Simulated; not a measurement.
# Layer-resolved density of states of 1T-CoI₂ under alpha-Al₂S₃ ferroelectric layer

The density of states of 1T-CoI₂ under alpha-Al₂S₃ ferroelectric layer, projected onto the atoms of each layer (PBE-D3(BJ), 18 × 18 k-points in the plane). Symbols along the top name the layers, the dashed line is the Fermi level. The brightest or darkest 1 % of values share one colour.

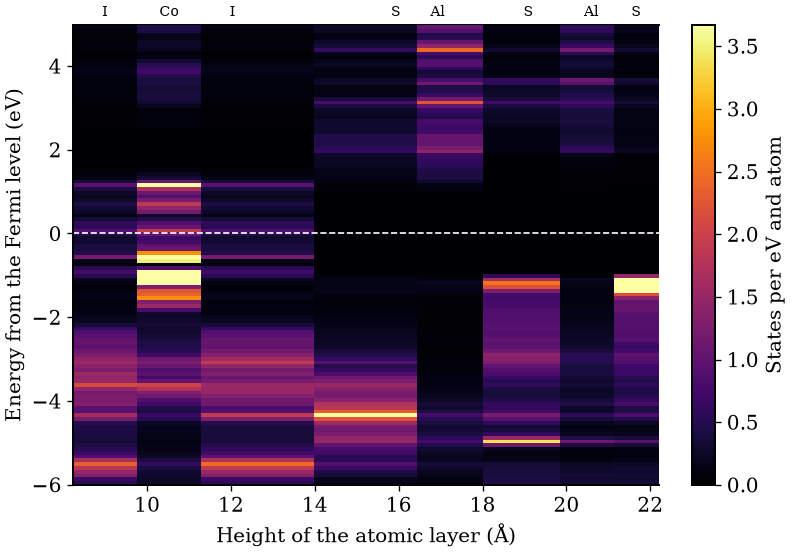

Within 1 eV of the Fermi level the Co layer at 10.5 Å has the most states, 2.01 per eV and atom, and several layers, among them the Al one at 20.6 Å, the fewest, 0.00. Spin–orbit coupling is left out. Both sheets share one cell in the plane, so at least one of them is strained.

Values given without a source come from calculations.

Run time: 79 s on 4 threads of Intel Xeon Platinum 8488C (Sapphire Rapids), shared host (SCF, bands and DOS, PBE-D3(BJ), spin-polarised, Al2CoS3I2, 8 atoms, k-mesh 18×18×1, cutoff 420 eV).
